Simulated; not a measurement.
# TiTe2 monolayer (2H): phonon inputs changed

Which inputs matter for the phonons of TiTe2 monolayer (2H), and which break the run?

Program: an electronic-structure code. Level of theory: DFT PBE, scalar-relativistic, plane waves, PAW. Results are calculated unless marked as measured.

**1. The starting structure**

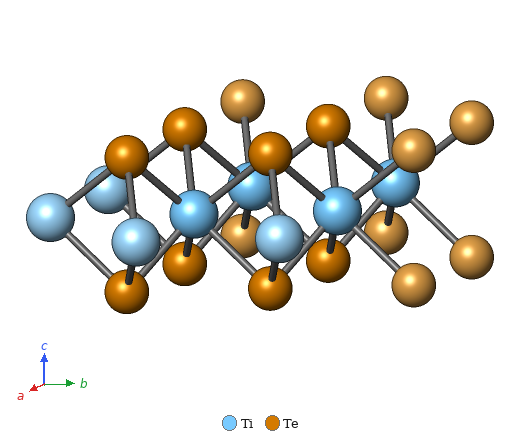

The starting structure, seen slightly off an axis (titanium blue, tellurium orange). 2×2×1 cells are drawn. Some periodic images of atoms are drawn too.

The cell holds 3 atoms: 1 Ti and 2 Te. Cell: a = 3.748 Å, b = 3.748 Å, c = 31.000 Å, α = 90.0°, β = 90.0°, γ = 120.0°. Vacuum lies along c.

**2. Modes at Γ**

The cell comes from relaxations at this level that are not shown. The zone centre comes first: it holds the modes that light can see, as far as symmetry allows. No field response is asked.

The input, input.yaml:

```yaml
crystal:
  lattice:
    - [3.7476444032, 0.0, 0.0]
    - [-1.8738222016, 3.2455552575, 0.0]
    - [0.0, 0.0, 31.0]
  atoms:
    - { symbol: Ti, position: [0.3333333333, 0.6666666667, 0.3225806452] }
    - { symbol: Te, position: [0.6666666667, 0.3333333333, 0.3801991612] }
    - { symbol: Te, position: [0.6666666667, 0.3333333333, 0.2649621291] }
  periodic: [true, true, false]
kpoints:
  mp_grid: { grid: [12, 12, 1] }
hamiltonian:
  xc: pbe
scf:
  occupations: { method: gaussian, width: 0.01 }
output:
  eigenvalues: true
phonons:
  method: dfpt
```

Started as:

```bash
dft run input.yaml --threads 8 --pin off --max-ram 14336MiB --backend cpu --events-out ev --progress --plain --runs-dir out
```

Numbers of over 12 decimals in the logs are rounded to 6 here.

What it wrote:

```text
Warning: crystal.symmetry: narrowed to the stabiliser of the run's FFT grids — unitary ops 12 → 6. A phonons.method: dfpt run fills in the rows of the dynamical matrix that it does not solve by its symmetry operations, which is exact only for operations that map its FFT grids onto themselves: filled in by any other, the frequencies could depend on the order in which like atoms are typed, or, by more than the grids' own error, on where the crystal sits among the grids' points. Excluded: 6 operations. The run can therefore solve more perturbations, solve them on more k-points, or both, and cost more. [rest of the remark cut]
Engine: dft, x86_64-unknown-linux-gnu
Pseudopotentials: kind: paw
Pseudopotential: Ti, paw, valence charge 12, recommended cutoff 420 eV (normal), Ti.paw
Pseudopotential: Te, paw, valence charge 16, recommended cutoff 420 eV (normal), Te.paw
Functional definition: PBE
  parameter kappa = 0.804
  parameter beta = 0.066725
  exchange = pbe_x(kappa = kappa, mu = beta*pi^2/3)
  correlation = pbe_c(beta = beta)
Crystal: 3 atoms, lattice volume = 377.059 Å³
Basis set: ecut = 420 eV, 7399 PW (Γ), exchange–correlation on 54×54×432 points (8 copies of the dense FFT grid, shifted against one another)
Bands: 27, of which v1, the nominal top of the filled ones, is band 22 counted from 1 (21 counted from 0)
Symmetry: 12 space group operations
k-points: 43 of 144 (irreducible under 2 space group operations, time reversal used)
Non-local potential: Ti, projectors of the file, l = 0: 3, l = 1: 2, l = 2: 3, l = 3: 1
Non-local potential: Te, projectors of the file, l = 0: 2, l = 1: 2, l = 2: 2, l = 3: 2
PAW form: soft (Blöchl's): semilocal exchange-correlation on the pseudo side does not see the compensation charge
PAW one-centre angular grid: Ti, 590 points (default); XC on 64 Gauss nodes
PAW one-centre angular grid: Te, 590 points (default); XC on 64 Gauss nodes
Initial density: superposition of atomic densities (neutral atoms: chi_scale 0, normalization atom), corrected by the library's trained network
Initial wavefunctions: pseudopotential atomic-orbital guess
Functional: x = pbe(κ = 0.804, μ = 0.219515), c = pbe(β = 0.066725)
SCF iter   1: F=—  HF=-16461.360524 eV  |F-HF|=—  |Δ(HF+E_count)|=         —  Δρ=3.45e-3  dr2=1.05e-1  ethr=1.77e-3  ⟨swp⟩=15.0  Hψ=7993  notcnv=0
preconditioner: auto → Resta (q_TF=auto, 1.907 Å⁻¹)  ε∞=2.6  [insulator: Δε(μ)=0.215 eV  Ē_g=6.085 eV  σ=0.010 eV  W_gap=1.00  n_scr=18 (ndim 8)  ℏωp=7.6 eV  f_vac=0.753  D(μ)=0.00/eV (n_scr^D=0)  ε∞_Penn≈2.6  vacuum switching on, ρ_ref=2.7e-3 e/Å³]
SCF iter   2: F=—  HF=-16461.379195 eV  |F-HF|=—  |Δ(HF+E_count)|=   1.87e-2  Δρ=6.38e-3  dr2=3.28e-1  ethr=2.39e-4  ⟨swp⟩=4.3  Hψ=2561  notcnv=0  defer=43  recentre
SCF iter   3: F=—  HF=-16461.353519 eV  |F-HF|=—  |Δ(HF+E_count)|=   2.57e-2  Δρ=2.33e-3  dr2=4.30e-2  ethr=2.39e-4  ⟨swp⟩=3.3  Hψ=1758  notcnv=0  defer=43
SCF iter   4: F=—  HF=-16461.351208 eV  |F-HF|=—  |Δ(HF+E_count)|=   2.31e-3  Δρ=1.41e-3  dr2=5.40e-3  ethr=9.77e-5  ⟨swp⟩=2.9  Hψ=1666  notcnv=0  defer=43
SCF iter   5: F=—  HF=-16461.352673 eV  |F-HF|=—  |Δ(HF+E_count)|=   1.46e-3  Δρ=1.91e-4  dr2=2.46e-4  ethr=1.23e-5  ⟨swp⟩=3.4  Hψ=2269  notcnv=0  defer=43
SCF iter   6: F=—  HF=-16461.352698 eV  |F-HF|=—  |Δ(HF+E_count)|=   2.50e-5  Δρ=1.16e-4  dr2=4.96e-5  ethr=5.60e-7  ⟨swp⟩=3.2  Hψ=1966  notcnv=0  defer=43
SCF iter   7: F=—  HF=-16461.352702 eV  |F-HF|=—  |Δ(HF+E_count)|=   4.57e-6  Δρ=3.43e-5  dr2=3.43e-6  ethr=1.13e-7  ⟨swp⟩=3.1  Hψ=2318  notcnv=0  defer=43
SCF iter   8: F=—  HF=-16461.352754 eV  |F-HF|=—  |Δ(HF+E_count)|=   5.17e-5  Δρ=8.60e-6  dr2=6.15e-7  ethr=7.79e-9  ⟨swp⟩=3.0  Hψ=2441  notcnv=0  defer=43
SCF iter   9: F=—  HF=-16461.352754 eV  |F-HF|=—  |Δ(HF+E_count)|=   9.41e-8  Δρ=1.28e-6  dr2=7.80e-9  ethr=1.40e-9  ⟨swp⟩=3.0  Hψ=1733  notcnv=0  defer=43
SCF iter  10: F=—  HF=-16461.352754 eV  |F-HF|=—  |Δ(HF+E_count)|=  9.24e-10  Δρ=4.73e-7  dr2=1.15e-9  ethr=1.77e-11  ⟨swp⟩=4.0  Hψ=2485  notcnv=0  defer=43
SCF iter  11: F=—  HF=-16461.352754 eV  |F-HF|=—  |Δ(HF+E_count)|=   1.18e-9  Δρ=1.03e-7  dr2=6.96e-11  ethr=2.62e-12  ⟨swp⟩=3.0  Hψ=2021  notcnv=0  defer=43
SCF iter  12: F=—  HF=-16461.352754 eV  |F-HF|=—  |Δ(HF+E_count)|=  6.40e-10  Δρ=5.53e-8  dr2=2.01e-11  ethr=1.00e-12  ⟨swp⟩=17.0  Hψ=7513  notcnv=0
SCF iter  13: F=-16461.352754 eV  HF=-16461.352754 eV  |F-HF|=6.91e-11  |Δ(HF+E_count)|=  1.09e-11  Δρ=7.70e-9  dr2=5.58e-13  ethr=1.00e-12  ⟨swp⟩=6.3  Hψ=4779  notcnv=0
SCF 1 converged in 13 iterations: F = -16461.352754 eV  dr2 = 5.58e-13
  greatest PAW one-centre occupation: 0.999 electrons in one spin orbital (limit 2), on the Ti atom at site 0 (counted from 0), in its partial waves of l = 0
DFPT response loops at Γ: preconditioner auto → none (the input reference at scf.mixing.eps_inf says where Resta's filter doesn't serve); β = 0.50; Broyden in place of MSR1
SCF converged after 13 iterations
Free energy (F): -16461.352754 eV
Harris-Foulkes:  -16461.352754 eV  (|F-HF|=6.91e-11)
Internal energy: -16461.352754 eV  (E = F + TS)
E sigma→0 (E₀):  -16461.352754 eV
Fermi energy:    -5.221562 eV
--- Per-component energies (eV) ---
  E_band       = -1331.233923
  E_kinetic    = 632.445560
  E_local      = -88367.590764  (includes V_loc(G=0)·N_el)
  E_nonlocal   = -611.707489
  E_hartree    = 44138.392823
  E_xc         = -345.844951
  E_vxc        = -329.893994  (∫ρ·V_xc dr)
  E_paw        = -10372.627759  (= ΣΔE_a)
  E_vpaw       = -931.272590  (= ΣTr[D̂ρ^β])
  E_aug_tail   = -0.000241  (compensation charges beyond the density's cutoff)
  E_ewald      = 38465.580066
  E_smearing   = -0.000000  (= −TS)
  E_closure    = -0.000000  (closes the sum)
  Σ components = -16461.352754   (vs F -16461.352754, Δ=0.00e0)
--- Band table (eV; the first three rows and the last of 43) ---
  k-point 0: bands = [... 18 lower, -6.0424, -6.0424, -5.3122, -5.3122, -4.4289, -2.5103, -2.5103, -2.3724, ... 1 higher]
  k-point 1: bands = [... 18 lower, -6.2933, -6.0120, -5.4239, -5.4124, -4.4606, -2.7884, -2.7093, -2.5164, ... 1 higher]
  k-point 2: bands = [... 18 lower, -6.5212, -5.9301, -5.7239, -5.6966, -4.5964, -3.1633, -3.0953, -2.8507, ... 1 higher]
  k-point 42: bands = [... 18 lower, -7.8566, -7.3665, -7.2194, -5.9126, -4.7090, -3.5325, -3.3861, -2.9585, ... 1 higher]
--- Phonons (Γ-DFPT): 6 representative perturbations + reference, on 43 of 144 k-points (Σ response iterations 25) ---
  ASR residual: 7.353e-5 → 0.000e0 eV/Å²; symmetrization residual: 3.561e-5 eV/Å²
  The last average, over the group as it would stand without the narrowing to the FFT grids, took up to 3.822e-6 eV/Å² of the zone centre's force constants
  ASR residual per site (eV/Å²): 7.35e-5 3.78e-5 3.29e-5
  Γ frequencies (cm⁻¹): 0.00 0.00 0.00 57.10 57.10 147.26 187.22 187.22 255.78
  non-analytic LO–TO correction: not included (Born effective charges unavailable; polar crystals: no LO–TO splitting at Γ)
```

It took 52 s on 8 threads of AMD EPYC 7R43, shared host; peak memory 2.1 GiB.

This step gave:

```
gap on the k-mesh                                       : 0.1818 eV
sum-rule residual before enforcement                    : 7.35e-5 eV/Å²
point group                                             : -6m2
area per atom                                           : 4.054 Å²
highest optical mode at the zone centre (no LO-TO term) : 255.8 cm⁻¹
lowest optical zone-centre mode                         : 57.1 cm⁻¹
```

Without the LO-TO term. Patterns of degenerate modes are one choice out of their space. The modes at Γ (shares of kinetic energy by element, %):

```csv
mode,frequency (cm⁻¹),symmetry,Ti %,Te %
1,0.0,acoustic,16,84
2,0.0,acoustic,16,84
3,0.0,acoustic,16,84
4,57.1,E'',0,100
5,57.1,E'',0,100
6,147.3,A1',0,100
7,187.2,E',84,16
8,187.2,E',84,16
9,255.8,A2'',84,16
```

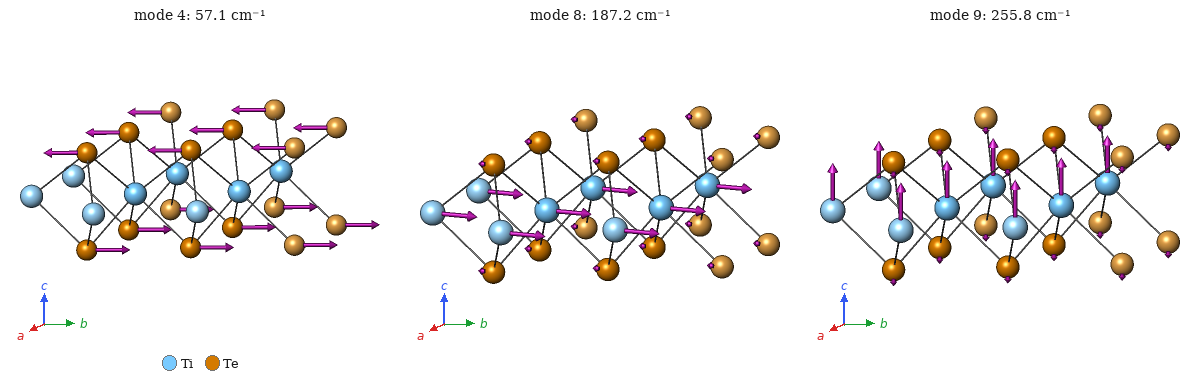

Displacement patterns of modes 4, 8 and 9 at Γ; arrows are exaggerated. 2×2×1 cells are drawn. Some periodic images of atoms are drawn too.

Before it was imposed, the acoustic sum rule was missed by 7.4e-5 eV/Å². Small misses are needed for a sound result but don't prove that mesh and cutoff are converged. The lowest optical mode is real, 57.1 cm⁻¹.

**3. Response at finite wavevector**

Stability and thermal properties need the whole zone. Linear response on a 3×3×1 q mesh gives force constants as far as a supercell of that size would.

Changes to input.yaml since step 2:

```diff
@@ -20 +20,10 @@
   method: dfpt
+  qmesh: [3, 3, 1]
+  temperatures: { t_max: 1000, t_step: 50 }
+  qpath:
+    path:
+      - [0.0, 0.0, 0.0]
+      - [0.5, 0.0, 0.0]
+      - [0.33333333, 0.33333333, 0.0]
+      - [0.0, 0.0, 0.0]
+    npoints: 10
```

What it wrote:

```text
[...]
Crystal: 3 atoms, lattice volume = 377.059 Å³
Basis set: ecut = 420 eV, 7399 PW (Γ), exchange–correlation on 54×54×432 points (8 copies of the dense FFT grid, shifted against one another)
Bands: 27, of which v1, the nominal top of the filled ones, is band 22 counted from 1 (21 counted from 0)
Symmetry: 12 space group operations
k-points: 19 of 144 (irreducible under 6 space group operations, time reversal used)
[...]
SCF iter   1: F=—  HF=-16461.360566 eV  |F-HF|=—  |Δ(HF+E_count)|=         —  Δρ=3.44e-3  dr2=1.04e-1  ethr=1.77e-3  ⟨swp⟩=14.7  Hψ=3445  notcnv=0
[...]
SCF iter  13: F=-16461.352754 eV  HF=-16461.352754 eV  |F-HF|=5.09e-11  |Δ(HF+E_count)|=  2.91e-11  Δρ=2.29e-8  dr2=4.27e-12  ethr=1.00e-12  ⟨swp⟩=5.6  Hψ=2256  notcnv=0
SCF 1 converged in 13 iterations: F = -16461.352754 eV  dr2 = 4.27e-12
[...]
NSCF: frozen V_eff on 19 k-points
[...]
DFPT response loops at q = (0, 0, 0) (fractional): preconditioner auto → none (the input reference at scf.mixing.eps_inf says where Resta's filter doesn't serve); β = 0.50; Broyden in place of MSR1
[...]
SCF converged after 13 iterations
Free energy (F): -16461.352754 eV
[...]
Internal energy: -16461.352754 eV  (E = F + TS)
E sigma→0 (E₀):  -16461.352754 eV
Fermi energy:    -5.221561 eV
[...]
--- Band table (eV; the first three rows and the last of 19) ---
  k-point 0: bands = [... 18 lower, -6.0424, -6.0424, -5.3122, -5.3122, -4.4289, -2.5103, -2.5103, -2.3724, ... 1 higher]
  k-point 1: bands = [... 18 lower, -6.2933, -6.0120, -5.4239, -5.4124, -4.4606, -2.7884, -2.7093, -2.5164, ... 1 higher]
  k-point 2: bands = [... 18 lower, -6.5212, -5.9301, -5.7239, -5.6966, -4.5964, -3.1633, -3.0952, -2.8507, ... 1 higher]
  k-point 18: bands = [... 18 lower, -8.4447, -7.6618, -7.6452, -5.9875, -4.4787, -3.7787, -3.0216, -2.9918, ... 1 higher]
--- Phonons (Γ-DFPT): 6 representative perturbations + reference (Σ response iterations 23) ---
  ASR residual: 7.901e-5 → 0.000e0 eV/Å²; symmetrization residual: 5.864e-5 eV/Å²
[...]
ASR residual per site (eV/Å²): 7.90e-5 4.84e-5 5.10e-5
  Γ frequencies (cm⁻¹): 0.00 0.00 0.00 57.10 57.10 147.26 187.22 187.22 255.78
--- Phonons (arbitrary-q DFPT): 3 irreducible q on the 3×3×1 mesh ---
  q = [0.0000, 0.0000, 0.0000] (star 1, of the zone-centre solve; hermiticity 1.21e-5, symmetrization 6.93e-12, taken by the last average 4.95e-7): 0.00 0.00 0.00 57.10 57.10 147.26 187.22 187.22 255.78
  q = [0.0000, 0.3333, 0.0000] (star 6, 9 solved perturbations on 78 of 144 k-point pairs; hermiticity 4.73e-6, symmetrization 1.13e-9, taken by the last average 5.10e-7): 39.00 62.53 69.51 100.98 101.68 128.08 187.77 200.33 258.37
  q = [0.3333, 0.3333, 0.0000] (star 2, 6 solved perturbations in 327 linear systems a pass and spin channel, the states on 78 of 144 k-point pairs; hermiticity 4.52e-6, symmetrization 1.37e-7, taken by the last average 5.16e-7): 54.78 96.60 99.45 101.97 106.81 118.63 141.51 218.14 255.03
  sum rule: each row above includes the acoustic sum rule's correction from the zone centre's row sums; it moved no ω² by more than (0.67 cm⁻¹)²
  mesh force constants: q→R imaginary residual 1.43e-16; ASR residual 7.901e-5 → 0.000e0 eV/Å²; symmetrization residual 6.217e-15 eV/Å²
  interpolated dispersion: 31 rows × 9 modes
  density of states and harmonic sums: on the 21×21×1 q-mesh, interpolated from the force constants of a 3×3×1 supercell (no non-analytic term)
  largest difference from the sums on the solved wave vectors: F 1.07e-1 eV, S 1.34e-4 and C_V 2.70e-5 eV/K
  zero-point energy: 0.070325 eV/cell   skipped modes (ω ≤ 0): 4, of them read as no rigid motion or as one in doubt: 1 (1.361e-2 modes/cell left out, lowest -2.11 cm⁻¹)   left out of the sums: 2.27e-3 of the cell's modes: C_V's classical limit lies that fraction below 3 k_B per atom; for a crystal, a wire or a layer, F and S can be off by more, and a phonons.interpolated_qmesh denser along its periods is the remedy for the sampling
```

Wall time 3.4 min (8 threads); peak memory 2.7 GiB; 25 min of CPU time.

This step gave:

| Property | Result |
| --- | --- |
| sum-rule residual before enforcement | 7.90e-5 eV/Å² |
| lowest frequency on the path | -2.184 cm⁻¹ |
| highest frequency on the path or at a solved wavevector | 272.8 cm⁻¹ |
| mean frequency | 126.4 cm⁻¹ |
| lowest mode on the q mesh (acoustic modes at Γ apart) | 39 cm⁻¹ |
| zero-point energy per atom | 23.44 meV |
| heat capacity at 300 K | 23.94 J/(mol atoms K) |
| vibrational entropy at 300 K | 42.51 J/(mol atoms K) |

Frequencies (cm⁻¹) solved at each irreducible wavevector; negative means imaginary. Frequencies by wavevector, by row:

```csv
q in reciprocal lattice units,star,mode 1,mode 2,mode 3,mode 4,mode 5,mode 6,mode 7,mode 8,mode 9
0 0 0,1,0,0,0,57.1,57.1,147.3,187.2,187.2,255.8
0 0.3333 0,6,39,62.5,69.5,101,101.7,128.1,187.8,200.3,258.4
0.3333 0.3333 0,2,54.8,96.6,99.5,102,106.8,118.6,141.5,218.1,255
```

Symmetry leaves 3 wavevectors to solve. The lowest mode among them, the acoustic zeros apart, lies at q = (0, 0.333, 0) and is real, 39.0 cm⁻¹.

**4. Test: Anderson mixing at beta 1.5**

The change under test: Anderson mixing at beta 1.5. Strong mixing can keep the SCF from settling. Against the base run the input also has no q mesh and a cap on SCF iterations.

input.yaml, the sections that differ from step 3:

```yaml
scf:
  occupations: { method: gaussian, width: 0.01 }
  max_iter: 60
  mixing: { algorithm: anderson, beta: 1.5, ndim: 1, preconditioner: none }
phonons:
  method: dfpt
# crystal, kpoints, hamiltonian, output: as in step 3
```

What it wrote:

```text
Error: invalid value for `scf.mixing.beta`: must be finite and in (0, 1]; got 1.5
```

Wall time 0.05 s (8 threads); peak memory 0.044 GiB.

The input was rejected at the start.

The program's message: “Error: invalid value for `scf.mixing.beta`: must be finite and in (0, 1]; got 1.5”

The fault put into the input: mixing far too strong.

[end of part 1 of 2]

[Logs are printed without paths, hosts, clocks, repeated set-up lines and the standing remarks that a program may print on its own settings, such as how far it seeks lower states.]

[Hosts, paths, dates, database ids (printed as entryN), source tags and the programs' standing remarks are cut or masked in the printed files.]
